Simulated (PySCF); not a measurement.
**Atomic calculation for Co²⁺**

System: Co²⁺, configuration 1s2 2s2 2p6 3s2 3p6 3d6 4p1, multiplicity 6.
Method: unrestricted PBE0, aug-cc-pVQZ, non-relativistic, point nucleus (PySCF).

### Input
```python
from pyscf import gto, scf, dft, mp, cc
import basis_set_exchange as bse
mol = gto.M(atom="Co 0 0 0", charge=2, spin=5, symmetry="D2h",
            basis=gto.basis.parse(bse.get_basis("aug-cc-pVQZ", elements=["Co"], fmt="nwchem")))
mf = dft.UKS(mol, xc="PBE0")
mf.irrep_nelec = {'Ag': (5, 3), 'B1g': (1, 1), 'B2g': (1, 0), 'B3g': (1, 0), 'B1u': (3, 2), 'B2u': (2, 2), 'B3u': (2, 2)}
mf.kernel()
```

The script is an equivalent of what the driver set up; the driver started from orbitals of its own, so the log can be shorter than this script's would be, and it computed the properties (radii, ⟨L²⟩, response) afterwards. It held the occupations shell by shell, which the script's counts by irreducible representation don't always enforce.

### The program's output (extracts)
```
damping factor = 0
level_shift factor = 0
DIIS = <class 'pyscf.scf.diis.CDIIS'>
diis_start_cycle = 1
diis_space = 10
diis_damp = 0
SCF conv_tol = 1e-09
SCF conv_tol_grad = None
number electrons alpha = 15  beta = 10
XC functionals = PBE0
    C. Adamo and V. Barone.,  J. Chem. Phys. 110, 6158 (1999)
    M. Ernzerhof and G. E. Scuseria.,  J. Chem. Phys. 110, 5029 (1999)
cycle= 1 E= -1381.15897699494  delta_E= -0.0102  |g|= 0.0278  |ddm|= 0.86
cycle= 2 E= -1381.15907806846  delta_E= -0.000101  |g|= 0.0221  |ddm|= 0.147
cycle= 3 E= -1381.15914265655  delta_E= -6.46e-05  |g|= 0.00364  |ddm|= 0.0118
cycle= 4 E= -1381.15914466611  delta_E= -2.01e-06  |g|= 0.00033  |ddm|= 0.0157
cycle= 5 E= -1381.15914469459  delta_E= -2.85e-08  |g|= 1.82e-05  |ddm|= 0.00264
cycle= 6 E= -1381.15914469471  delta_E= -1.2e-10  |g|= 2.71e-06  |ddm|= 4.49e-05
converged SCF energy = -1381.15914469471  <S^2> = 8.7511235  2S+1 = 6.0003745
```

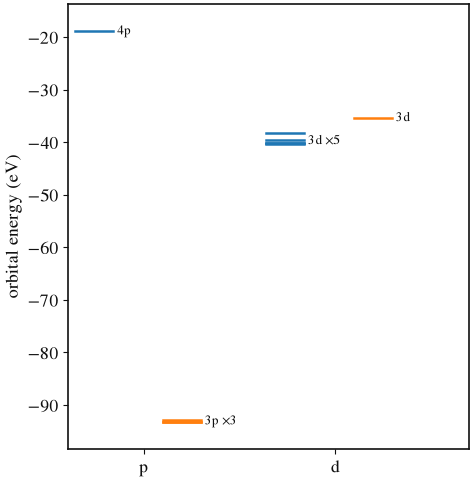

Orbital energies of the mean field, from the top down to −93.2 eV, by angular momentum, α spin at the left of each column and β at the right; ×n counts the orbitals under one label. Empty levels that the record names by l alone aren't drawn. The highest filled orbital is 4p α at −18.9 eV, the lowest empty one d β at −28.7 eV.

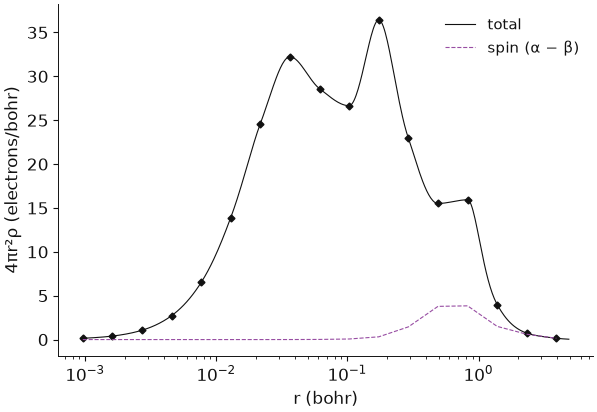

Spherically averaged radial density 4πr²ρ of the mean field and its spin part; markers are the stored points, which are sparse, and the line is a monotone interpolation between them. The largest stored value is 36.4 electrons/bohr at r = 0.17 bohr. Root-mean-square radii of the shells: 2p 0.250, 2s 0.280, 3s 0.835, 3p 0.879, 3d 1.06, 4p 2.89 bohr.

### Key numbers

- outcome: converged
- total energy: −1381.1591 hartree
- kinetic energy: 1379.5662 hartree
- ⟨S²⟩: 8.751
- ⟨L²⟩: 8.01
- SCF iterations: 6
- hardware: 1 CPU thread, shared host
- CPU time: 2.2 min (integrals apart)

### Remarks

The driver held the occupations shell by shell, and empty s levels lie below the filled 4p. This is not the ground configuration of the species. ⟨L²⟩ departs from that of the intended term, so the determinant mixes terms. Limits: unstable response matrix: no polarizability.
